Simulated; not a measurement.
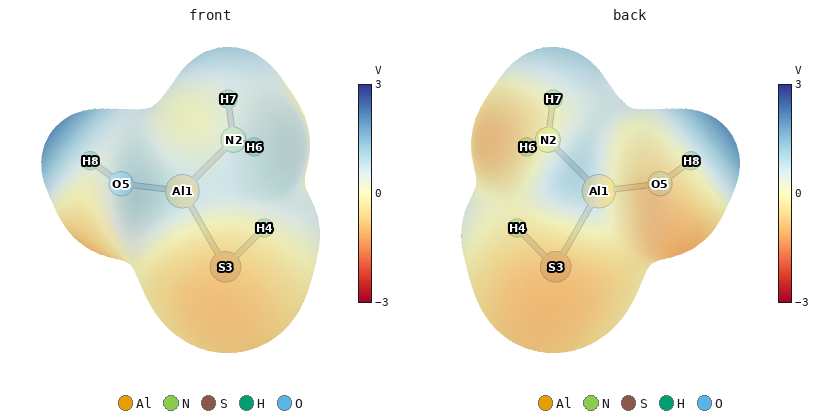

*AlH4NOS. The electrostatic potential painted on the density surface at 0.001 e/bohr³, seen from the front and from behind; red is negative and blue positive.*

Not at a stationary point (largest force 1.4 eV/Å).

The calculation used UKS PBE-D4/def2-SVP.

```xyz
8

Al   -0.5723    0.0548   -0.1096
N     1.2630    0.0735    0.2680
S    -1.0011   -2.0566   -0.4216
H     0.3649   -1.9729   -0.4115
O    -1.6427    1.3284   -0.4279
H     1.6020   -0.6011    0.9620
H     1.8268    0.9304    0.3431
H    -1.8406    2.2435   -0.2024
```

Where is the surface potential most negative and most positive?

The most negative region (about −1.1 V, or −25 kcal/mol for a unit charge) lies over O5, the most positive (about +2.0 V, or +46 kcal/mol for a unit charge) over H8. O5 is a likely acceptor of a hydrogen bond.

Timing: the PBE-D4/def2-SVP relaxation behind this (8 atoms in its input) took 28 s of wall time on 2 threads of Arm Neoverse V1, with a peak memory of 0.17 GiB. The host was shared, and the program was a development build.
